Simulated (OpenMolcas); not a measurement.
**A workflow on LiNH2 (SMILES [Li][NH2])**

Aim: the energy (HF/STO-3G), then a single-point energy (CASSCF(8,10)/STO-3G), then a single-point energy (CASPT2(8,10)/STO-3G), then a single-point energy, then the energy (SC-NEVPT2(8,10)/STO-3G), then the energy, then a single-point energy (MC-PDFT[tPBE](8,10)/STO-3G) of LiNH2. 

The results are computed with OpenMolcas 26.06.

## Step 1: The molecule

The species is LiNH2 (4 atoms), meant as a singlet with charge 0. SMILES: `[Li][NH2]`. The N2–H4 distance was set to 1.269 Å, away from the relaxed value.

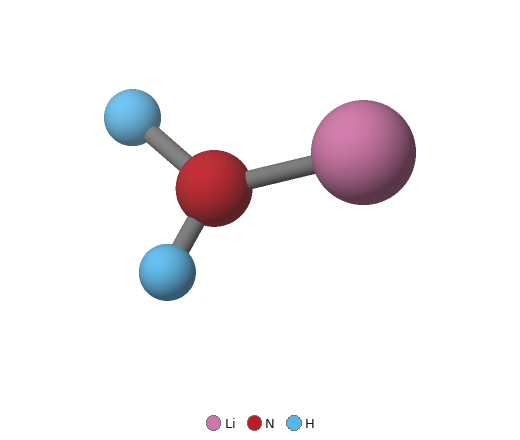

The structure, seen from a chosen angle (lithium pink, nitrogen red, hydrogen blue).

## Step 2: A single-point energy at HF/STO-3G (run 1)

The input, step1.inp:

```
&gateway
 baslib=$CurrDir
 coord
 4
 angstrom
 Li      -1.728966      -0.045124      -0.282666
 N       -0.059916       0.150456      -0.123766
 H        0.535654       0.855926      -0.546396
 H        0.760800      -0.544360       0.549100
 basis=STO-3G
 group=NoSym

&seward

&scf
 prorbitals=1 1
```

The basis set STO-3G is read from a file made from the Basis Set Exchange's data (not shown).

The run is started by

```console
$ export MOLCAS_MEM=1860
$ pymolcas step1.inp > step1.log
```

The program printed:

```text
--- Start Module: gateway ---
[...]
--- Stop Module: gateway /rc=_RC_ALL_IS_WELL_ ---
--- Start Module: seward ---
[...]
      Basis functions           12
--- Stop Module: seward /rc=_RC_ALL_IS_WELL_ ---
--- Start Module: scf ---
[...]
       Convergence after  11 Iterations
[...]
::    Total SCF energy                                -62.1649197504
[...]
      Total spin, S                                     0.0000000000
[...]
      Total electronic charge=   12.000000
      Total            charge=   -0.000000
[...]
      Dipole Moment (debye):
      Origin of the operator (angstrom)=   -0.5063    0.0914   -0.1612
                   X= -2.4348E+00               Y= -1.3823E-01               Z= -3.4309E-01           Total=  2.4627E+00
      Quadrupole Moment (debye*angstrom):
[...]
--- Stop Module: scf /rc=_RC_ALL_IS_WELL_ ---
[...]
```

Wall time 1.7 s (1 thread of Intel Xeon Platinum 8488C (Sapphire Rapids), shared host); peak memory 0.37 GiB.

## Step 3: A single-point energy at CASSCF(8,10)/STO-3G (run 2)

The input, step2.input:

```
>>> EXPORT MOLCAS_PRINT=2
&GATEWAY
BasLib
$CurrDir
Coord
4
angstrom
Li      -1.728966      -0.045124      -0.282666
N       -0.059916       0.150456      -0.123766
H        0.535654       0.855926      -0.546396
H        0.760800      -0.544360       0.549100
Basis
STO-3G
Group
NoSym
&SEWARD
&RASSCF
FileOrb
$CurrDir/step1.ScfOrb
Spin
1
Nactel
8 0 0
Inactive
2
Ras2
10
OrbListing
Nothing
```

The basis set STO-3G is read from a file made from the Basis Set Exchange's data (not shown).

The run is started by

```console
$ export MOLCAS_MEM=1860
$ pymolcas step2.input > step2.log
```

The program printed:

```text
--- Start Module: gateway ---
[...]
--- Stop Module: gateway /rc=_RC_ALL_IS_WELL_ ---
--- Start Module: seward ---
[...]
      Basis functions           12
--- Stop Module: seward /rc=_RC_ALL_IS_WELL_ ---
--- Start Module: rasscf ---
[...]
      Number of active orbitals                 10
[...]
      Spin quantum number                      0.0
[...]
      Active orbitals                           10
[...]
      Number of CSFs                         13860
[...]
      Number of root(s) required                 1
[...]
      Convergence after  5 iterations
[...]
      printout of CI-coefficients larger than  0.05 for root  1
      energy=     -62.277186
      conf/sym  1111111111     Coeff  Weight
             1  2222000000  -0.95269 0.90761
           218  2220002000   0.15836 0.02508
           238  22ud00u0d0   0.05836 0.00341
           250  2u2d00ud00   0.07051 0.00497
           272  u22d00u00d   0.05606 0.00314
           285  2202000020   0.14435 0.02084
[...]
      Natural orbitals and occupation numbers for root  1
      sym 1:   1.982315   1.968065   1.938988   1.917655   0.000221   0.003980   0.078924   0.026370   0.058213   0.025269
      ************************************************************************************************************************
      *                                                    Final results                                                     *
[...]
::    RASSCF root number  1 Total energy:    -62.27718596
[...]
      Total electronic charge=   12.000000
      Total            charge=   -0.000000
[...]
      Dipole Moment (debye):
      Origin of the operator (angstrom)=   -0.5063    0.0914   -0.1612
                   X= -9.0146E-01               Y=  3.0819E-02               Z= -1.8787E-01           Total=  9.2134E-01
      Quadrupole Moment (debye*angstrom):
[...]
--- Stop Module: rasscf /rc=_RC_ALL_IS_WELL_ ---
[...]
```

Wall time 2.2 s (1 thread of Intel Xeon Platinum 8488C (Sapphire Rapids), shared host); peak memory 0.37 GiB.

## Step 4: A single-point energy at CASPT2(8,10)/STO-3G (run 3)

The input, step3.input:

```
&GATEWAY
BasLib = $CurrDir
Coord
4
angstrom
Li      -1.728966      -0.045124      -0.282666
N       -0.059916       0.150456      -0.123766
H        0.535654       0.855926      -0.546396
H        0.760800      -0.544360       0.549100
Basis = STO-3G
Group = NoSym
&SEWARD
&RASSCF
FileOrb = $CurrDir/step2.RasOrb
Spin = 1
Nactel = 8 0 0
Inactive = 2
Ras2 = 10
OrbListing = Nothing
&CASPT2
IPEA = 0.25
Imaginary = 0.1
Frozen = 1
```

The basis set STO-3G is read from a file made from the Basis Set Exchange's data (not shown).

The run is started by

```console
$ export MOLCAS_MEM=1860
$ pymolcas step3.input > step3.log
```

The program printed:

```text
--- Start Module: gateway ---
[...]
--- Stop Module: gateway /rc=_RC_ALL_IS_WELL_ ---
[...]
      Basis functions           12
[...]
--- Start Module: rasscf ---
[...]
      Number of active orbitals                 10
[...]
      Spin quantum number                      0.0
[...]
      Active orbitals                           10
[...]
      Number of CSFs                         13860
[...]
      Number of root(s) required                 1
[...]
      Convergence after  5 iterations
[...]
      printout of CI-coefficients larger than  0.05 for root  1
      energy=     -62.277186
      conf/sym  1111111111     Coeff  Weight
             1  2222000000   0.95268 0.90761
           218  2220002000  -0.15836 0.02508
           238  22ud00u0d0  -0.05836 0.00341
           250  2u2d00ud00  -0.07052 0.00497
           272  u22d00u00d  -0.05604 0.00314
           285  2202000020  -0.14434 0.02084
[...]
      Natural orbitals and occupation numbers for root  1
      sym 1:   1.982315   1.968065   1.938988   1.917654   0.000221   0.003981   0.078924   0.026370   0.058212   0.025269
      ************************************************************************************************************************
      *                                                    Final results                                                     *
[...]
::    RASSCF root number  1 Total energy:    -62.27718596
[...]
      Total electronic charge=   12.000000
      Total            charge=   -0.000000
[...]
      Dipole Moment (debye):
      Origin of the operator (angstrom)=   -0.5063    0.0914   -0.1612
                   X= -9.0153E-01               Y=  3.0813E-02               Z= -1.8786E-01           Total=  9.2141E-01
      Quadrupole Moment (debye*angstrom):
[...]
--- Stop Module: rasscf /rc=_RC_ALL_IS_WELL_ ---
[...]
--- Start Module: caspt2 ---
[...]
 ###    WARNING: User changed nr of frozen orbitals.                         ###
 ###############################################################################
[...]
      E2 (Variational):          -0.0002864709
      Total energy:             -62.2774724264
[...]
      Reference weight:           0.99993
[...]
::    CASPT2 Root  1     Total energy:    -62.27747243
[...]
--- Stop Module: caspt2 /rc=_RC_ALL_IS_WELL_ ---
[...]
```

Run time: 6 s. Hardware: 1 thread of Intel Xeon Platinum 8488C (Sapphire Rapids), shared host; peak memory 0.37 GiB.

## Step 5: The energy at CASPT2[IPEA 0](8,10)/STO-3G (run 4)

The input, step4.inp:

```
>>> EXPORT MOLCAS_PRINT=2

&GATEWAY
  BASLIB=$CurrDir
  COORD
  4
  angstrom
  Li      -1.728966      -0.045124      -0.282666
  N       -0.059916       0.150456      -0.123766
  H        0.535654       0.855926      -0.546396
  H        0.760800      -0.544360       0.549100
  BASIS=STO-3G
  GROUP=NoSym

&SEWARD

&RASSCF
  FILEORB=$CurrDir/step2.RasOrb
  SPIN=1
  NACTEL=8 0 0
  INACTIVE=2
  RAS2=10
  ORBLISTING=Nothing

&CASPT2
  IPEA=0
  IMAGINARY=0.1
  FROZEN=1
```

The basis set STO-3G is read from a file made from the Basis Set Exchange's data (not shown).

The run is started by

```console
$ export MOLCAS_MEM=1860
$ pymolcas step4.inp > step4.log
```

The program printed:

```text
--- Start Module: gateway ---
[...]
--- Stop Module: gateway /rc=_RC_ALL_IS_WELL_ ---
[...]
      Basis functions           12
[...]
--- Start Module: rasscf ---
[...]
      Number of active orbitals                 10
[...]
      Spin quantum number                      0.0
[...]
      Active orbitals                           10
[...]
      Number of CSFs                         13860
[...]
      Number of root(s) required                 1
[...]
      Convergence after  5 iterations
[...]
      printout of CI-coefficients larger than  0.05 for root  1
      energy=     -62.277186
      conf/sym  1111111111     Coeff  Weight
             1  2222000000   0.95268 0.90761
           218  2220002000  -0.15836 0.02508
           238  22ud00u0d0  -0.05836 0.00341
           250  2u2d00ud00  -0.07052 0.00497
           272  u22d00u00d  -0.05604 0.00314
           285  2202000020  -0.14434 0.02084
[...]
      Natural orbitals and occupation numbers for root  1
      sym 1:   1.982315   1.968065   1.938988   1.917654   0.000221   0.003981   0.078924   0.026370   0.058212   0.025269
      ************************************************************************************************************************
      *                                                    Final results                                                     *
[...]
::    RASSCF root number  1 Total energy:    -62.27718596
[...]
      Total electronic charge=   12.000000
      Total            charge=   -0.000000
[...]
      Dipole Moment (debye):
      Origin of the operator (angstrom)=   -0.5063    0.0914   -0.1612
                   X= -9.0153E-01               Y=  3.0813E-02               Z= -1.8786E-01           Total=  9.2141E-01
      Quadrupole Moment (debye*angstrom):
[...]
--- Stop Module: rasscf /rc=_RC_ALL_IS_WELL_ ---
[...]
--- Start Module: caspt2 ---
[...]
 ###    WARNING: User changed nr of frozen orbitals.                         ###
 ###############################################################################
[...]
      E2 (Variational):          -0.0002883982
      Total energy:             -62.2774743536
[...]
      Reference weight:           0.99993
[...]
::    CASPT2 Root  1     Total energy:    -62.27747435
[...]
--- Stop Module: caspt2 /rc=_RC_ALL_IS_WELL_ ---
[...]
```

Wall time 6.3 s (1 thread of Intel Xeon Platinum 8488C (Sapphire Rapids), shared host); peak memory 0.37 GiB.

## Step 6: The energy at SC-NEVPT2(8,10)/STO-3G (run 5)

The input, step5.input:

```
&gateway
  baslib=$CurrDir
  coord
  4
  angstrom
  Li      -1.728966      -0.045124      -0.282666
  N       -0.059916       0.150456      -0.123766
  H        0.535654       0.855926      -0.546396
  H        0.760800      -0.544360       0.549100
  basis=STO-3G
  group=NoSym

&seward

&rasscf
  fileorb=$CurrDir/step2.RasOrb
  spin=1
  nactel=8 0 0
  inactive=2
  ras2=10
  orblisting=Nothing

&caspt2
  sc-nevpt2
  frozen=1
```

The basis set STO-3G is read from a file made from the Basis Set Exchange's data (not shown).

The run is started by

```console
$ export MOLCAS_MEM=1860
$ pymolcas step5.input > step5.log
```

The program printed:

```text
--- Start Module: gateway ---
[...]
--- Stop Module: gateway /rc=_RC_ALL_IS_WELL_ ---
[...]
      Basis functions           12
[...]
--- Start Module: rasscf ---
[...]
      Number of active orbitals                 10
[...]
      Spin quantum number                      0.0
[...]
      Active orbitals                           10
[...]
      Number of CSFs                         13860
[...]
      Number of root(s) required                 1
[...]
      Convergence after  5 iterations
[...]
      printout of CI-coefficients larger than  0.05 for root  1
      energy=     -62.277186
      conf/sym  1111111111     Coeff  Weight
             1  2222000000   0.95268 0.90761
           218  2220002000  -0.15836 0.02508
           238  22ud00u0d0  -0.05836 0.00341
           250  2u2d00ud00  -0.07052 0.00497
           272  u22d00u00d  -0.05604 0.00314
           285  2202000020  -0.14434 0.02084
[...]
      Natural orbitals and occupation numbers for root  1
      sym 1:   1.982315   1.968065   1.938988   1.917654   0.000221   0.003981   0.078924   0.026370   0.058212   0.025269
      ************************************************************************************************************************
      *                                                    Final results                                                     *
[...]
::    RASSCF root number  1 Total energy:    -62.27718596
[...]
      Total electronic charge=   12.000000
      Total            charge=   -0.000000
[...]
      Dipole Moment (debye):
      Origin of the operator (angstrom)=   -0.5063    0.0914   -0.1612
                   X= -9.0153E-01               Y=  3.0813E-02               Z= -1.8786E-01           Total=  9.2141E-01
      Quadrupole Moment (debye*angstrom):
[...]
--- Stop Module: rasscf /rc=_RC_ALL_IS_WELL_ ---
[...]
--- Start Module: caspt2 ---
[...]
 ###    WARNING: User changed nr of frozen orbitals.                         ###
 ###############################################################################
[...]
      E2 (Variational):          -0.0002838453
[...]
      E2 (Variational):          -0.0002817501
      Total energy:             -62.2774677056
[...]
      Reference weight:           0.99993
[...]
::    SC-NEVPT2 Root  1     Total energy:    -62.27746771
[...]
--- Stop Module: caspt2 /rc=_RC_ALL_IS_WELL_ ---
[...]
```

Wall time 10 s (1 thread of Intel Xeon Platinum 8488C (Sapphire Rapids), shared host); peak memory 0.37 GiB.

## Step 7: The energy at PC-NEVPT2(8,10)/STO-3G (run 6)

The input, step6.input:

```
>>> EXPORT MOLCAS_PRINT=2

&GATEWAY
 BasLib=$CurrDir
 Coord
 4
 angstrom
 Li      -1.728966      -0.045124      -0.282666
 N       -0.059916       0.150456      -0.123766
 H        0.535654       0.855926      -0.546396
 H        0.760800      -0.544360       0.549100
 Basis=STO-3G
 Group=NoSym

&SEWARD

&RASSCF
 FileOrb=$CurrDir/step2.RasOrb
 Spin=1
 Nactel=8 0 0
 Inactive=2
 Ras2=10
 OrbListing=Nothing

&CASPT2
 PC-NEVPT2
 Frozen=1
```

The basis set STO-3G is read from a file made from the Basis Set Exchange's data (not shown).

The run is started by

```console
$ export MOLCAS_MEM=1860
$ pymolcas step6.input > step6.log
```

The program printed:

```text
--- Start Module: gateway ---
[...]
--- Stop Module: gateway /rc=_RC_ALL_IS_WELL_ ---
[...]
      Basis functions           12
[...]
--- Start Module: rasscf ---
[...]
      Number of active orbitals                 10
[...]
      Spin quantum number                      0.0
[...]
      Active orbitals                           10
[...]
      Number of CSFs                         13860
[...]
      Number of root(s) required                 1
[...]
      Convergence after  5 iterations
[...]
      printout of CI-coefficients larger than  0.05 for root  1
      energy=     -62.277186
      conf/sym  1111111111     Coeff  Weight
             1  2222000000   0.95268 0.90761
           218  2220002000  -0.15836 0.02508
           238  22ud00u0d0  -0.05836 0.00341
           250  2u2d00ud00  -0.07052 0.00497
           272  u22d00u00d  -0.05604 0.00314
           285  2202000020  -0.14434 0.02084
[...]
      Natural orbitals and occupation numbers for root  1
      sym 1:   1.982315   1.968065   1.938988   1.917654   0.000221   0.003981   0.078924   0.026370   0.058212   0.025269
      ************************************************************************************************************************
      *                                                    Final results                                                     *
[...]
::    RASSCF root number  1 Total energy:    -62.27718596
[...]
      Total electronic charge=   12.000000
      Total            charge=   -0.000000
[...]
      Dipole Moment (debye):
      Origin of the operator (angstrom)=   -0.5063    0.0914   -0.1612
                   X= -9.0153E-01               Y=  3.0813E-02               Z= -1.8786E-01           Total=  9.2141E-01
      Quadrupole Moment (debye*angstrom):
[...]
--- Stop Module: rasscf /rc=_RC_ALL_IS_WELL_ ---
[...]
--- Start Module: caspt2 ---
[...]
 ###    WARNING: User changed nr of frozen orbitals.                         ###
 ###############################################################################
[...]
      E2 (Variational):          -0.0002838453
[...]
      E2 (Variational):          -0.0002817501
      Total energy:             -62.2774677056
[...]
      Reference weight:           0.99993
[...]
::    PC-NEVPT2 Root  1     Total energy:    -62.27746980
[...]
--- Stop Module: caspt2 /rc=_RC_ALL_IS_WELL_ ---
[...]
```

Wall time 10 s (1 thread of Intel Xeon Platinum 8488C (Sapphire Rapids), shared host); peak memory 0.37 GiB.

## Step 8: The energy at MC-PDFT[tPBE](8,10)/STO-3G (run 7)

The input, step7.inp:

```
* H2LiN MC-PDFT

&GATEWAY
 BasLib
 $CurrDir
 Coord
 4
 angstrom
 Li      -1.728966      -0.045124      -0.282666
 N       -0.059916       0.150456      -0.123766
 H        0.535654       0.855926      -0.546396
 H        0.760800      -0.544360       0.549100
 Basis
 STO-3G
 Group
 NoSym

&SEWARD

&RASSCF
 FileOrb
 $CurrDir/step2.RasOrb
 Spin
 1
 Nactel
 8 0 0
 Inactive
 2
 Ras2
 10
 OrbListing
 Nothing

&MCPDFT
 KSDFT
 T:PBE
```

The basis set STO-3G is read from a file made from the Basis Set Exchange's data (not shown).

The run is started by

```console
$ export MOLCAS_MEM=1860
$ pymolcas step7.inp > step7.log
```

The program printed:

```text
--- Start Module: gateway ---
[...]
--- Stop Module: gateway /rc=_RC_ALL_IS_WELL_ ---
[...]
      Basis functions           12
[...]
--- Start Module: rasscf ---
[...]
      Number of active orbitals                 10
[...]
      Spin quantum number                      0.0
[...]
      Active orbitals                           10
[...]
      Number of CSFs                         13860
[...]
      Number of root(s) required                 1
[...]
      Convergence after  5 iterations
[...]
      printout of CI-coefficients larger than  0.05 for root  1
      energy=     -62.277186
      conf/sym  1111111111     Coeff  Weight
             1  2222000000   0.95268 0.90761
           218  2220002000  -0.15836 0.02508
           238  22ud00u0d0  -0.05836 0.00341
           250  2u2d00ud00  -0.07052 0.00497
           272  u22d00u00d  -0.05604 0.00314
           285  2202000020  -0.14434 0.02084
[...]
      Natural orbitals and occupation numbers for root  1
      sym 1:   1.982315   1.968065   1.938988   1.917654   0.000221   0.003981   0.078924   0.026370   0.058212   0.025269
      ************************************************************************************************************************
      *                                                    Final results                                                     *
[...]
::    RASSCF root number  1 Total energy:    -62.27718596
[...]
      Total electronic charge=   12.000000
      Total            charge=   -0.000000
[...]
      Dipole Moment (debye):
      Origin of the operator (angstrom)=   -0.5063    0.0914   -0.1612
                   X= -9.0153E-01               Y=  3.0813E-02               Z= -1.8786E-01           Total=  9.2141E-01
      Quadrupole Moment (debye*angstrom):
[...]
--- Stop Module: rasscf /rc=_RC_ALL_IS_WELL_ ---
[...]
--- Start Module: mcpdft ---
[...]
 ###    WARNING: Deprecation warning: KSDF should be replaced                ###
 ###    with FUNC keyword                                                    ###
 ###############################################################################
[...]
::    MCPDFT root number  1 Total energy:    -62.48291787
--- Stop Module: mcpdft /rc=_RC_ALL_IS_WELL_ ---
[...]
```

Run time: 2.8 s. Hardware: 1 thread of Intel Xeon Platinum 8488C (Sapphire Rapids), shared host; peak memory 0.37 GiB.

## Step 9: What came out

```
                                                          quantity         value
                                    run 1, HF/STO-3G: total energy  -62.16492 Eh
                                   run 1, HF/STO-3G: dipole moment        2.46 D
                                     run 1, HF/STO-3G: HOMO energy      -6.12 eV
                                     run 1, HF/STO-3G: LUMO energy       2.68 eV
                                   run 1, HF/STO-3G: HOMO–LUMO gap       8.81 eV
                          run 2, CASSCF(8,10)/STO-3G: total energy  -62.27719 Eh
        run 2, CASSCF(8,10)/STO-3G: dipole moment (CASSCF density)        0.92 D
                          run 3, CASPT2(8,10)/STO-3G: total energy  -62.27747 Eh
        run 3, CASPT2(8,10)/STO-3G: dipole moment (CASSCF density)        0.92 D
                  run 4, CASPT2[IPEA 0](8,10)/STO-3G: total energy  -62.27747 Eh
run 4, CASPT2[IPEA 0](8,10)/STO-3G: dipole moment (CASSCF density)        0.92 D
                       run 5, SC-NEVPT2(8,10)/STO-3G: total energy  -62.27747 Eh
     run 5, SC-NEVPT2(8,10)/STO-3G: dipole moment (CASSCF density)        0.92 D
                       run 6, PC-NEVPT2(8,10)/STO-3G: total energy  -62.27747 Eh
     run 6, PC-NEVPT2(8,10)/STO-3G: dipole moment (CASSCF density)        0.92 D
                   run 7, MC-PDFT[tPBE](8,10)/STO-3G: total energy  -62.48292 Eh
 run 7, MC-PDFT[tPBE](8,10)/STO-3G: dipole moment (CASSCF density)        0.92 D
```

Mulliken charges (run 1, HF/STO-3G) run from -0.39 on N2 to +0.22 on Li1. Mulliken charges (run 3, CASPT2(8,10)/STO-3G) of the CASSCF density run from -0.26 on N2 to +0.15 on H3; they depend strongly on the basis. Mulliken charges (run 7, MC-PDFT[tPBE](8,10)/STO-3G) of the CASSCF density run from -0.26 on N2 to +0.15 on H3; they depend strongly on the basis.
